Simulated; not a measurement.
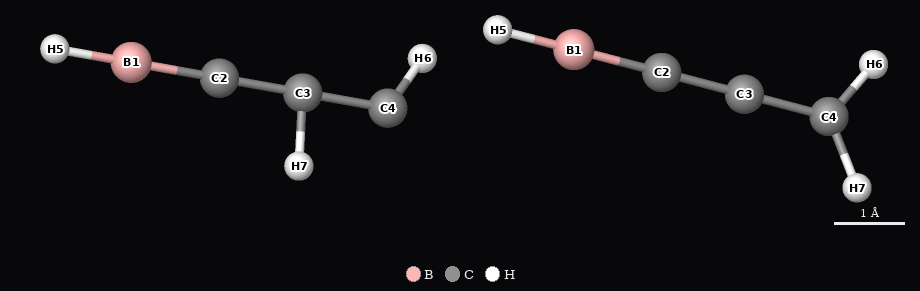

Two geometries of C$_{3}$H$_{3}$B, drawn at one scale. One is the start of a relaxation, the other its converged end. A ball-and-stick model, seen at a tilt.

All numbers below come from an electronic-structure code, RKS PBE-D4/def2-SVP. Set-up: force threshold 0.03 eV/Å; at most 250 steps.

> Which one is relaxed?

The right one is the relaxed one. The energy falls by 3.777 eV in 13 geometry steps. Largest force component: 4.2 eV/Å at the start, 0.0026 eV/Å at the end. The atom that moves furthest after the best rigid fit is H7 (1.50 Å). Largest moves by element: H 1.50 Å, B 0.32 Å, C 0.30 Å. Among the contacts that change: C3–H7 1.060 → 2.114 Å, C4–H7 1.628 → 1.102 Å, B1–C2 1.355 → 1.375 Å, B1–H5 1.171 → 1.191 Å. New bonds form: C4–H7 (1.63 → 1.10 Å). Bonds break: C3–H7 (1.06 → 2.11 Å). Cost: 11 s on 2 threads of Arm Neoverse V2, on a shared host.
